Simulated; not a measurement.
# SiHCl3: molecular dynamics (part 1 of 5)

SiHCl3, computed with RKS PBE0/STO-3G.

It belongs to a series of runs on one base structure; here: dynamics from the start. Figures and captions count atoms from 1; the log counts them from 0 in places.

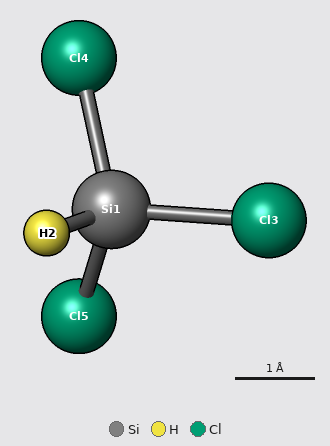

**Figure 1.** The structure as given in the input (ball-and-stick view, seen at an oblique angle; atoms are numbered from 1 in the order of the input).

Summary:

```tsv
quantity	value
outcome	finished
mean temperature over the second half	1396 K
trajectory	166 steps, 83 fs
ensemble	nve
temperature in the input	3000.0 K
time step	0.5 fs
potential energy (last step)	−44950.9131 eV
mean-field energy (last step)	−44950.9131 eV
largest force (length of the vector) (last step)	2.331 eV/Å
hardware	1 thread of Arm Neoverse V2, 24 GiB of memory available, shared host
wall time	3 min
peak memory	0.095 GiB
```

So short a trajectory is not equilibrated.

Input file:
```yaml
crystal:
  periodic: [false, false, false]
  atoms:
    - { symbol: Si, position_ang: [0.00047, 0.0, -0.009825] }
    - { symbol: H, position_ang: [0.000146, 0.0, 1.440274] }
    - { symbol: Cl, position_ang: [1.968297, 0.0, -0.699236] }
    - { symbol: Cl, position_ang: [-0.983357, 1.70404, -0.699557] }
    - { symbol: Cl, position_ang: [-0.983357, -1.70404, -0.699557] }
basis:
  gaussian: { orbitals: STO-3G }
hamiltonian:
  xc: pbe0
md:
  timestep: 0.5
  n_steps: 166
  ensemble: nve
  temperature: 3000.0
  initial_velocities: maxwell_boltzmann
  seed: 771270
  masses: [{ species: H, mass: 3.016 }]
```

Command:
```bash
dft run input.yaml --threads 1 --pin off --max-ram 2048MiB --backend cpu --events-out ev --progress --plain --runs-dir out
```

What the program printed:
```
Engine: dft, aarch64-unknown-linux-gnu
Functional definition: PBE0
  parameter a = 0.25
  parameter kappa = 0.804
  parameter beta = 0.06672455060314922
  exchange = (1 - a)*pbe_x(kappa = kappa, mu = beta*pi^2/3) + a*exact_x
  correlation = pbe_c(beta = beta)
453 factors; integrals over basis functions are off by at most 6.9e-6 eV
mean field evaluation 1: about -44946.9621 eV, gradient 3.1e1 eV
mean field evaluation 2: about -44947.5329 eV, gradient 3.1e1 eV
mean field evaluation 4: about -44951.3614 eV, gradient 1.0e-1 eV
mean field evaluation 8: about -44951.3693 eV, gradient 4.8e-5 eV
mean field -44951.36929168 eV, -1651.9323523369 hartree, gradient 8.0e-5 eV, S^2 0.000000; 0 other end points of the search recorded, 0 dependent functions left out
the calculation of the forces begins
reference -44951.36930574 eV, -1651.9323528535 hartree; 33, 33 occupied and 4, 4 virtual orbitals, 453 factors
md step     0: t =     0.00 fs  T =  3000.0 K  F+E_penalty+E_count = -44951.36929168 eV  E_kin = 1.163340 eV  conserved = -44950.20595169 eV  (19 SCF iters)
these checks for a lower state are left out or cut short: starts, cluster_reference, orbital_swaps, neighbouring_geometries, increment
453 factors; integrals over basis functions are off by at most 6.9e-6 eV
mean field -44951.36495910 eV, -1651.9321931176 hartree, gradient 2.6e-5 eV, S^2 0.000000; 0 other end points of the search recorded, 0 dependent functions left out
the calculation of the forces begins
reference -44951.36497319 eV, -1651.9321936353 hartree; 33, 33 occupied and 4, 4 virtual orbitals, 453 factors
md step     1: t =     0.50 fs  T =  2988.9 K  F+E_penalty+E_count = -44951.36495910 eV  E_kin = 1.159050 eV  conserved = -44950.20590891 eV  (19 SCF iters)
[... from here on the SCF iterations and repeated set-up lines of each step are left out, up to the last step ...]
md step     2: t =     1.00 fs  T =  2958.6 K  F+E_penalty+E_count = -44951.35311222 eV  E_kin = 1.147274 eV  conserved = -44950.20583837 eV  (19 SCF iters)
md step     3: t =     1.50 fs  T =  2911.5 K  F+E_penalty+E_count = -44951.33477583 eV  E_kin = 1.129025 eV  conserved = -44950.20575077 eV  (19 SCF iters)
md step     4: t =     2.00 fs  T =  2851.1 K  F+E_penalty+E_count = -44951.31126015 eV  E_kin = 1.105606 eV  conserved = -44950.20565433 eV  (19 SCF iters)
md step     5: t =     2.50 fs  T =  2781.1 K  F+E_penalty+E_count = -44951.28402960 eV  E_kin = 1.078472 eV  conserved = -44950.20555732 eV  (19 SCF iters)
md step     6: t =     3.00 fs  T =  2705.4 K  F+E_penalty+E_count = -44951.25458369 eV  E_kin = 1.049119 eV  conserved = -44950.20546492 eV  (19 SCF iters)
md step     7: t =     3.50 fs  T =  2627.7 K  F+E_penalty+E_count = -44951.22436463 eV  E_kin = 1.018984 eV  conserved = -44950.20538061 eV  (19 SCF iters)
md step     8: t =     4.00 fs  T =  2551.4 K  F+E_penalty+E_count = -44951.19468854 eV  E_kin = 0.989379 eV  conserved = -44950.20530946 eV  (18 SCF iters)
md step     9: t =     4.50 fs  T =  2479.3 K  F+E_penalty+E_count = -44951.16668698 eV  E_kin = 0.961435 eV  conserved = -44950.20525179 eV  (19 SCF iters)
md step    10: t =     5.00 fs  T =  2413.9 K  F+E_penalty+E_count = -44951.14127694 eV  E_kin = 0.936068 eV  conserved = -44950.20520936 eV  (19 SCF iters)
md step    11: t =     5.50 fs  T =  2356.9 K  F+E_penalty+E_count = -44951.11913439 eV  E_kin = 0.913951 eV  conserved = -44950.20518292 eV  (19 SCF iters)
md step    12: t =     6.00 fs  T =  2309.3 K  F+E_penalty+E_count = -44951.10068267 eV  E_kin = 0.895507 eV  conserved = -44950.20517553 eV  (19 SCF iters)
md step    13: t =     6.50 fs  T =  2271.6 K  F+E_penalty+E_count = -44951.08607436 eV  E_kin = 0.880892 eV  conserved = -44950.20518224 eV  (20 SCF iters)
md step    14: t =     7.00 fs  T =  2243.5 K  F+E_penalty+E_count = -44951.07520396 eV  E_kin = 0.869999 eV  conserved = -44950.20520531 eV  (20 SCF iters)
md step    15: t =     7.50 fs  T =  2224.1 K  F+E_penalty+E_count = -44951.06770112 eV  E_kin = 0.862457 eV  conserved = -44950.20524432 eV  (20 SCF iters)
md step    16: t =     8.00 fs  T =  2211.7 K  F+E_penalty+E_count = -44951.06294284 eV  E_kin = 0.857644 eV  conserved = -44950.20529844 eV  (20 SCF iters)
md step    17: t =     8.50 fs  T =  2204.1 K  F+E_penalty+E_count = -44951.06007184 eV  E_kin = 0.854706 eV  conserved = -44950.20536592 eV  (20 SCF iters)
md step    18: t =     9.00 fs  T =  2198.6 K  F+E_penalty+E_count = -44951.05802763 eV  E_kin = 0.852584 eV  conserved = -44950.20544412 eV  (20 SCF iters)
md step    19: t =     9.50 fs  T =  2192.1 K  F+E_penalty+E_count = -44951.05559304 eV  E_kin = 0.850064 eV  conserved = -44950.20552909 eV  (20 SCF iters)
md step    20: t =    10.00 fs  T =  2181.3 K  F+E_penalty+E_count = -44951.05146147 eV  E_kin = 0.845846 eV  conserved = -44950.20561589 eV  (20 SCF iters)
md step    21: t =    10.50 fs  T =  2162.6 K  F+E_penalty+E_count = -44951.04432474 eV  E_kin = 0.838628 eV  conserved = -44950.20569694 eV  (21 SCF iters)
md step    22: t =    11.00 fs  T =  2133.2 K  F+E_penalty+E_count = -44951.03298752 eV  E_kin = 0.827224 eV  conserved = -44950.20576331 eV  (21 SCF iters)
md step    23: t =    11.50 fs  T =  2090.6 K  F+E_penalty+E_count = -44951.01650189 eV  E_kin = 0.810696 eV  conserved = -44950.20580618 eV  (21 SCF iters)
md step    24: t =    12.00 fs  T =  2033.4 K  F+E_penalty+E_count = -44950.99430993 eV  E_kin = 0.788494 eV  conserved = -44950.20581642 eV  (21 SCF iters)
md step    25: t =    12.50 fs  T =  1961.4 K  F+E_penalty+E_count = -44950.96638122 eV  E_kin = 0.760595 eV  conserved = -44950.20578611 eV  (21 SCF iters)
md step    26: t =    13.00 fs  T =  1876.3 K  F+E_penalty+E_count = -44950.93332156 eV  E_kin = 0.727609 eV  conserved = -44950.20571276 eV  (21 SCF iters)
md step    27: t =    13.50 fs  T =  1781.5 K  F+E_penalty+E_count = -44950.89641493 eV  E_kin = 0.690817 eV  conserved = -44950.20559807 eV  (21 SCF iters)
md step    28: t =    14.00 fs  T =  1681.7 K  F+E_penalty+E_count = -44950.85758065 eV  E_kin = 0.652128 eV  conserved = -44950.20545252 eV  (21 SCF iters)
md step    29: t =    14.50 fs  T =  1583.2 K  F+E_penalty+E_count = -44950.81921135 eV  E_kin = 0.613920 eV  conserved = -44950.20529095 eV  (18 SCF iters)
md step    30: t =    15.00 fs  T =  1492.5 K  F+E_penalty+E_count = -44950.78391074 eV  E_kin = 0.578774 eV  conserved = -44950.20513672 eV  (18 SCF iters)
md step    31: t =    15.50 fs  T =  1416.1 K  F+E_penalty+E_count = -44950.75414013 eV  E_kin = 0.549126 eV  conserved = -44950.20501393 eV  (18 SCF iters)
md step    32: t =    16.00 fs  T =  1358.8 K  F+E_penalty+E_count = -44950.73184607 eV  E_kin = 0.526904 eV  conserved = -44950.20494222 eV  (18 SCF iters)
md step    33: t =    16.50 fs  T =  1323.5 K  F+E_penalty+E_count = -44950.71814619 eV  E_kin = 0.513210 eV  conserved = -44950.20493638 eV  (18 SCF iters)
md step    34: t =    17.00 fs  T =  1310.4 K  F+E_penalty+E_count = -44950.71313064 eV  E_kin = 0.508134 eV  conserved = -44950.20499645 eV  (18 SCF iters)
md step    35: t =    17.50 fs  T =  1317.1 K  F+E_penalty+E_count = -44950.71584875 eV  E_kin = 0.510737 eV  conserved = -44950.20511192 eV  (18 SCF iters)
md step    36: t =    18.00 fs  T =  1338.9 K  F+E_penalty+E_count = -44950.72446860 eV  E_kin = 0.519205 eV  conserved = -44950.20526327 eV  (18 SCF iters)
md step    37: t =    18.50 fs  T =  1369.7 K  F+E_penalty+E_count = -44950.73657679 eV  E_kin = 0.531150 eV  conserved = -44950.20542658 eV  (18 SCF iters)
md step    38: t =    19.00 fs  T =  1402.8 K  F+E_penalty+E_count = -44950.74954678 eV  E_kin = 0.543969 eV  conserved = -44950.20557812 eV  (21 SCF iters)
md step    39: t =    19.50 fs  T =  1431.7 K  F+E_penalty+E_count = -44950.76090191 eV  E_kin = 0.555201 eV  conserved = -44950.20570087 eV  (21 SCF iters)
md step    40: t =    20.00 fs  T =  1451.4 K  F+E_penalty+E_count = -44950.76860092 eV  E_kin = 0.562818 eV  conserved = -44950.20578316 eV  (20 SCF iters)
md step    41: t =    20.50 fs  T =  1458.0 K  F+E_penalty+E_count = -44950.77122169 eV  E_kin = 0.565401 eV  conserved = -44950.20582077 eV  (21 SCF iters)
md step    42: t =    21.00 fs  T =  1449.8 K  F+E_penalty+E_count = -44950.76803127 eV  E_kin = 0.562214 eV  conserved = -44950.20581706 eV  (21 SCF iters)
md step    43: t =    21.50 fs  T =  1426.5 K  F+E_penalty+E_count = -44950.75895552 eV  E_kin = 0.553177 eV  conserved = -44950.20577827 eV  (21 SCF iters)
md step    44: t =    22.00 fs  T =  1389.4 K  F+E_penalty+E_count = -44950.74448779 eV  E_kin = 0.538772 eV  conserved = -44950.20571564 eV  (21 SCF iters)
md step    45: t =    22.50 fs  T =  1340.7 K  F+E_penalty+E_count = -44950.72554648 eV  E_kin = 0.519913 eV  conserved = -44950.20563378 eV  (21 SCF iters)
md step    46: t =    23.00 fs  T =  1283.7 K  F+E_penalty+E_count = -44950.70334524 eV  E_kin = 0.497802 eV  conserved = -44950.20554339 eV  (21 SCF iters)
md step    47: t =    23.50 fs  T =  1221.8 K  F+E_penalty+E_count = -44950.67924837 eV  E_kin = 0.473796 eV  conserved = -44950.20545252 eV  (21 SCF iters)
md step    48: t =    24.00 fs  T =  1158.6 K  F+E_penalty+E_count = -44950.65465323 eV  E_kin = 0.449287 eV  conserved = -44950.20536662 eV  (18 SCF iters)
md step    49: t =    24.50 fs  T =  1097.5 K  F+E_penalty+E_count = -44950.63089696 eV  E_kin = 0.425607 eV  conserved = -44950.20529012 eV  (18 SCF iters)
md step    50: t =    25.00 fs  T =  1041.7 K  F+E_penalty+E_count = -44950.60918315 eV  E_kin = 0.403957 eV  conserved = -44950.20522574 eV  (18 SCF iters)
md step    51: t =    25.50 fs  T =   993.7 K  F+E_penalty+E_count = -44950.59053057 eV  E_kin = 0.385355 eV  conserved = -44950.20517561 eV  (18 SCF iters)
md step    52: t =    26.00 fs  T =   955.7 K  F+E_penalty+E_count = -44950.57573529 eV  E_kin = 0.370596 eV  conserved = -44950.20513965 eV  (18 SCF iters)
md step    53: t =    26.50 fs  T =   929.0 K  F+E_penalty+E_count = -44950.56535275 eV  E_kin = 0.360231 eV  conserved = -44950.20512133 eV  (18 SCF iters)
md step    54: t =    27.00 fs  T =   914.3 K  F+E_penalty+E_count = -44950.55967508 eV  E_kin = 0.354555 eV  conserved = -44950.20511968 eV  (18 SCF iters)
md step    55: t =    27.50 fs  T =   911.8 K  F+E_penalty+E_count = -44950.55872915 eV  E_kin = 0.353594 eV  conserved = -44950.20513527 eV  (18 SCF iters)
md step    56: t =    28.00 fs  T =   920.9 K  F+E_penalty+E_count = -44950.56227089 eV  E_kin = 0.357104 eV  conserved = -44950.20516673 eV  (18 SCF iters)
md step    57: t =    28.50 fs  T =   940.2 K  F+E_penalty+E_count = -44950.56979328 eV  E_kin = 0.364578 eV  conserved = -44950.20521547 eV  (18 SCF iters)
md step    58: t =    29.00 fs  T =   967.7 K  F+E_penalty+E_count = -44950.58052947 eV  E_kin = 0.375251 eV  conserved = -44950.20527871 eV  (18 SCF iters)
md step    59: t =    29.50 fs  T =  1000.9 K  F+E_penalty+E_count = -44950.59347796 eV  E_kin = 0.388123 eV  conserved = -44950.20535541 eV  (19 SCF iters)
md step    60: t =    30.00 fs  T =  1036.6 K  F+E_penalty+E_count = -44950.60743015 eV  E_kin = 0.401988 eV  conserved = -44950.20544177 eV  (18 SCF iters)
md step    61: t =    30.50 fs  T =  1071.5 K  F+E_penalty+E_count = -44950.62102347 eV  E_kin = 0.415488 eV  conserved = -44950.20553582 eV  (20 SCF iters)
md step    62: t =    31.00 fs  T =  1101.6 K  F+E_penalty+E_count = -44950.63280462 eV  E_kin = 0.427173 eV  conserved = -44950.20563121 eV  (21 SCF iters)
md step    63: t =    31.50 fs  T =  1123.3 K  F+E_penalty+E_count = -44950.64132535 eV  E_kin = 0.435606 eV  conserved = -44950.20571982 eV  (22 SCF iters)
md step    64: t =    32.00 fs  T =  1133.3 K  F+E_penalty+E_count = -44950.64526126 eV  E_kin = 0.439468 eV  conserved = -44950.20579276 eV  (22 SCF iters)
md step    65: t =    32.50 fs  T =  1128.8 K  F+E_penalty+E_count = -44950.64355050 eV  E_kin = 0.437710 eV  conserved = -44950.20584071 eV  (22 SCF iters)
md step    66: t =    33.00 fs  T =  1108.1 K  F+E_penalty+E_count = -44950.63554222 eV  E_kin = 0.429688 eV  conserved = -44950.20585419 eV  (21 SCF iters)
md step    67: t =    33.50 fs  T =  1071.0 K  F+E_penalty+E_count = -44950.62113790 eV  E_kin = 0.415313 eV  conserved = -44950.20582531 eV  (21 SCF iters)
md step    68: t =    34.00 fs  T =  1019.0 K  F+E_penalty+E_count = -44950.60090063 eV  E_kin = 0.395149 eV  conserved = -44950.20575165 eV  (22 SCF iters)
md step    69: t =    34.50 fs  T =   955.3 K  F+E_penalty+E_count = -44950.57609384 eV  E_kin = 0.370458 eV  conserved = -44950.20563562 eV  (21 SCF iters)
md step    70: t =    35.00 fs  T =   884.9 K  F+E_penalty+E_count = -44950.54862849 eV  E_kin = 0.343141 eV  conserved = -44950.20548781 eV  (22 SCF iters)
md step    71: t =    35.50 fs  T =   813.8 K  F+E_penalty+E_count = -44950.52089157 eV  E_kin = 0.315566 eV  conserved = -44950.20532590 eV  (22 SCF iters)
md step    72: t =    36.00 fs  T =   748.6 K  F+E_penalty+E_count = -44950.49546462 eV  E_kin = 0.290291 eV  conserved = -44950.20517342 eV  (18 SCF iters)
md step    73: t =    36.50 fs  T =   695.5 K  F+E_penalty+E_count = -44950.47476265 eV  E_kin = 0.269708 eV  conserved = -44950.20505452 eV  (19 SCF iters)
md step    74: t =    37.00 fs  T =   659.3 K  F+E_penalty+E_count = -44950.46066094 eV  E_kin = 0.255672 eV  conserved = -44950.20498943 eV  (18 SCF iters)
md step    75: t =    37.50 fs  T =   642.6 K  F+E_penalty+E_count = -44950.45418639 eV  E_kin = 0.249197 eV  conserved = -44950.20498928 eV  (18 SCF iters)
md step    76: t =    38.00 fs  T =   645.5 K  F+E_penalty+E_count = -44950.45534657 eV  E_kin = 0.250295 eV  conserved = -44950.20505203 eV  (18 SCF iters)
md step    77: t =    38.50 fs  T =   665.3 K  F+E_penalty+E_count = -44950.46314640 eV  E_kin = 0.257978 eV  conserved = -44950.20516819 eV  (18 SCF iters)
md step    78: t =    39.00 fs  T =   697.4 K  F+E_penalty+E_count = -44950.47576808 eV  E_kin = 0.270453 eV  conserved = -44950.20531467 eV  (18 SCF iters)
md step    79: t =    39.50 fs  T =   736.1 K  F+E_penalty+E_count = -44950.49090218 eV  E_kin = 0.285431 eV  conserved = -44950.20547157 eV  (18 SCF iters)
md step    80: t =    40.00 fs  T =   774.9 K  F+E_penalty+E_count = -44950.50610301 eV  E_kin = 0.300495 eV  conserved = -44950.20560835 eV  (18 SCF iters)
md step    81: t =    40.50 fs  T =   808.3 K  F+E_penalty+E_count = -44950.51916373 eV  E_kin = 0.313452 eV  conserved = -44950.20571195 eV  (19 SCF iters)
md step    82: t =    41.00 fs  T =   831.9 K  F+E_penalty+E_count = -44950.52836835 eV  E_kin = 0.322595 eV  conserved = -44950.20577316 eV  (20 SCF iters)
md step    83: t =    41.50 fs  T =   842.9 K  F+E_penalty+E_count = -44950.53264871 eV  E_kin = 0.326859 eV  conserved = -44950.20579014 eV  (21 SCF iters)
md step    84: t =    42.00 fs  T =   840.3 K  F+E_penalty+E_count = -44950.53162385 eV  E_kin = 0.325857 eV  conserved = -44950.20576685 eV  (22 SCF iters)
md step    85: t =    42.50 fs  T =   824.8 K  F+E_penalty+E_count = -44950.52554715 eV  E_kin = 0.319836 eV  conserved = -44950.20571138 eV  (21 SCF iters)
md step    86: t =    43.00 fs  T =   798.3 K  F+E_penalty+E_count = -44950.51519134 eV  E_kin = 0.309558 eV  conserved = -44950.20563334 eV  (18 SCF iters)
md step    87: t =    43.50 fs  T =   763.7 K  F+E_penalty+E_count = -44950.50170379 eV  E_kin = 0.296162 eV  conserved = -44950.20554215 eV  (18 SCF iters)
md step    88: t =    44.00 fs  T =   724.7 K  F+E_penalty+E_count = -44950.48645781 eV  E_kin = 0.281011 eV  conserved = -44950.20544666 eV  (18 SCF iters)
md step    89: t =    44.50 fs  T =   684.8 K  F+E_penalty+E_count = -44950.47091482 eV  E_kin = 0.265561 eV  conserved = -44950.20535359 eV  (18 SCF iters)
md step    90: t =    45.00 fs  T =   647.9 K  F+E_penalty+E_count = -44950.45651176 eV  E_kin = 0.251242 eV  conserved = -44950.20527019 eV  (18 SCF iters)
md step    91: t =    45.50 fs  T =   617.3 K  F+E_penalty+E_count = -44950.44456426 eV  E_kin = 0.239366 eV  conserved = -44950.20519781 eV  (18 SCF iters)
md step    92: t =    46.00 fs  T =   595.9 K  F+E_penalty+E_count = -44950.43620899 eV  E_kin = 0.231068 eV  conserved = -44950.20514094 eV  (18 SCF iters)
md step    93: t =    46.50 fs  T =   586.0 K  F+E_penalty+E_count = -44950.43235146 eV  E_kin = 0.227250 eV  conserved = -44950.20510157 eV  (18 SCF iters)
md step    94: t =    47.00 fs  T =   589.4 K  F+E_penalty+E_count = -44950.43363469 eV  E_kin = 0.228556 eV  conserved = -44950.20507822 eV  (19 SCF iters)
md step    95: t =    47.50 fs  T =   606.9 K  F+E_penalty+E_count = -44950.44042844 eV  E_kin = 0.235355 eV  conserved = -44950.20507324 eV  (18 SCF iters)
md step    96: t =    48.00 fs  T =   638.8 K  F+E_penalty+E_count = -44950.45281383 eV  E_kin = 0.247728 eV  conserved = -44950.20508628 eV  (18 SCF iters)
md step    97: t =    48.50 fs  T =   684.6 K  F+E_penalty+E_count = -44950.47058422 eV  E_kin = 0.265467 eV  conserved = -44950.20511708 eV  (18 SCF iters)
md step    98: t =    49.00 fs  T =   742.9 K  F+E_penalty+E_count = -44950.49324932 eV  E_kin = 0.288084 eV  conserved = -44950.20516512 eV  (18 SCF iters)
md step    99: t =    49.50 fs  T =   811.8 K  F+E_penalty+E_count = -44950.52004637 eV  E_kin = 0.314817 eV  conserved = -44950.20522949 eV  (18 SCF iters)
md step   100: t =    50.00 fs  T =   888.8 K  F+E_penalty+E_count = -44950.54995920 eV  E_kin = 0.344651 eV  conserved = -44950.20530815 eV  (18 SCF iters)
md step   101: t =    50.50 fs  T =   970.5 K  F+E_penalty+E_count = -44950.58175037 eV  E_kin = 0.376352 eV  conserved = -44950.20539866 eV  (18 SCF iters)
md step   102: t =    51.00 fs  T =  1053.5 K  F+E_penalty+E_count = -44950.61400645 eV  E_kin = 0.408510 eV  conserved = -44950.20549690 eV  (21 SCF iters)
md step   103: t =    51.50 fs  T =  1133.7 K  F+E_penalty+E_count = -44950.64520538 eV  E_kin = 0.439607 eV  conserved = -44950.20559849 eV  (21 SCF iters)
md step   104: t =    52.00 fs  T =  1207.1 K  F+E_penalty+E_count = -44950.67380110 eV  E_kin = 0.468106 eV  conserved = -44950.20569516 eV  (20 SCF iters)
md step   105: t =    52.50 fs  T =  1270.2 K  F+E_penalty+E_count = -44950.69834019 eV  E_kin = 0.492561 eV  conserved = -44950.20577898 eV  (21 SCF iters)
md step   106: t =    53.00 fs  T =  1319.7 K  F+E_penalty+E_count = -44950.71759371 eV  E_kin = 0.511753 eV  conserved = -44950.20584038 eV  (21 SCF iters)
md step   107: t =    53.50 fs  T =  1353.4 K  F+E_penalty+E_count = -44950.73070408 eV  E_kin = 0.524835 eV  conserved = -44950.20586868 eV  (21 SCF iters)
```
